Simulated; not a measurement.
C₂H₁₁BSi

Input

```
crystal:
  periodic: [false, false, false]
  atoms:
    - {symbol: B, position_ang: [0.321284, 0.037845, -0.327766]}
    - {symbol: H, position_ang: [1.172381, 0.784656, -0.964614]}
    - {symbol: C, position_ang: [1.231061, -1.040210, 0.439207]}
    - {symbol: C, position_ang: [-0.767577, -0.362751, -1.437718]}
    - {symbol: H, position_ang: [0.651294, 1.263883, -0.236397]}
    - {symbol: Si, position_ang: [-0.733070, 1.053229, 1.159386]}
    - {symbol: H, position_ang: [1.770732, -1.670866, -0.273490]}
    - {symbol: H, position_ang: [1.972389, -0.599286, 1.110924]}
    - {symbol: H, position_ang: [0.611009, -1.709931, 1.042733]}
    - {symbol: H, position_ang: [-1.556958, -0.980073, -0.998328]}
    - {symbol: H, position_ang: [-1.257014, 0.493125, -1.910343]}
    - {symbol: H, position_ang: [-0.311062, -0.958250, -2.233959]}
    - {symbol: H, position_ang: [-1.610194, 2.154201, 0.672679]}
    - {symbol: H, position_ang: [-1.591930, -0.043903, 1.679512]}
    - {symbol: H, position_ang: [0.097654, 1.578432, 2.278473]}
basis:
  gaussian: {orbitals: def2-TZVPP}
hamiltonian: {xc: pbe0, dispersion: d4}
output: {orbitals: {seedname: orbitals}}
```

Launched as:

```sh
dft run in.yaml --threads 8 --pin off --events-out ev --progress --plain --max-ram 19148MiB
```

A transition-state structure; geometry: PBE0-D4/def2-TZVP.

Method: RKS PBE0-D4/def2-TZVPP.

### Predict the electron density and electron localisation function between the atoms.

C–B (1.61 Å): ρ at the midpoint is about 1.3 e/Å³; the ELF peaks at about 0.95 between the atoms (a covalent bond).
C–H (1.09 Å): the density is about 1.9 e/Å³ at the midpoint; the ELF climbs to about 1 towards the hydrogen, as it does in any bond to H: a covalent bond by its length.
B–H (1.27 Å): ρ is about 0.86 e/Å³ halfway; the ELF climbs to about 1 towards the hydrogen.

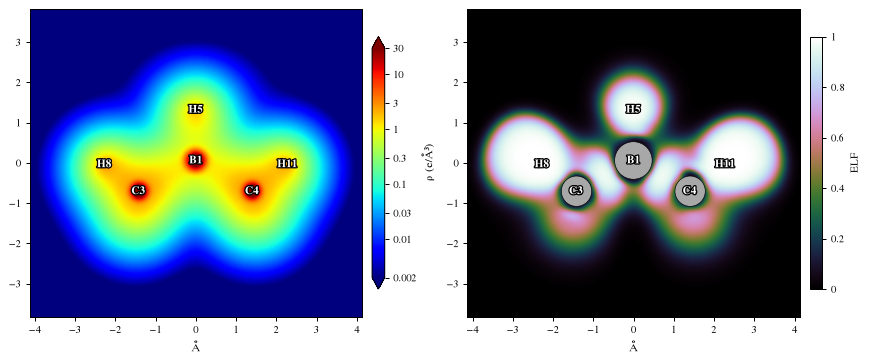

Computed electron density and electron localisation function on the plane of atoms B1, C3 and H8, in this order. Grey discs cover the atomic cores in the ELF map. 

Cost: the PBE0-D4/def2-TZVPP run behind this (15 atoms in its input) took 2.7 s on 8 threads of virtual AMD Turin. The host was shared with other jobs. The program was a development build.
